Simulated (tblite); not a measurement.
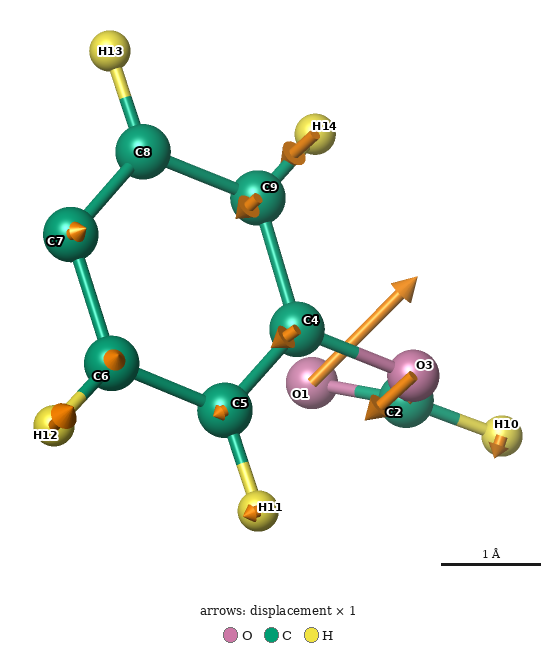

A relaxation of C7H5O2 (multiplicity 2). The starting structure is drawn; orange arrows show the displacements, at their true length. The two geometries are superimposed by the best rigid fit.

A ball-and-stick model, seen from a free direction.

Theory: tblite 0.8.0, GFN2-xTB geometry optimisation, gas phase. 

Q: Which element moves most?

A: Oxygen: up to 1.54 Å, against 0.61 Å for hydrogen.

Q: What happened in the run?

A: O1 moves most after the best rigid fit: 1.54 Å. By element the largest moves are O 1.54 Å, H 0.61 Å, C 0.37 Å. Some distances before and after: C2–O3 1.375 → 1.321 Å, O1–C2 1.232 → 1.195 Å, C7–C8 1.397 → 1.362 Å, C6–C7 1.393 → 1.365 Å. Among the angles between lasting bonds that change: C2–O3–C4 114.5° → 124.8°, O3–C4–C5 119.6° → 113.9°, O3–C4–C9 119.7° → 124.8°. Among other motions, torsion angles change about O3–C4 by about 70°. After 106 geometry steps the energy has fallen by 25.9 kJ/mol. Cost: 0.63 s on 1 thread of Arm Neoverse V1 (shared host).
